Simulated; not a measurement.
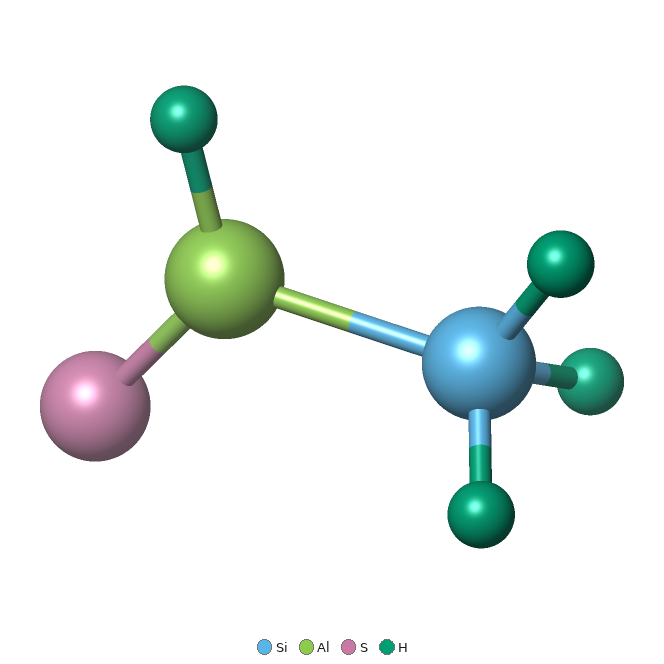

State: charge −1, singlet. Computed geometry: PBE0-D4/def2-TZVPD optimisation. No frequency run is at hand to confirm it as a minimum.

Give the structural formula.

SMILES: [SiH3][AlH][S-]

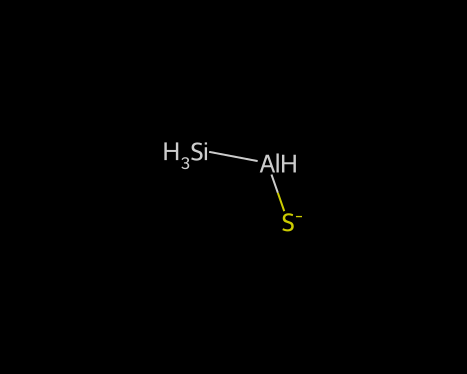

The PBE0-D4/def2-TZVPD relaxation behind this (7 atoms in its input) took 24 s on 2 threads of AMD EPYC 7R13. The host was shared, so the time is rough. The program was a development build.
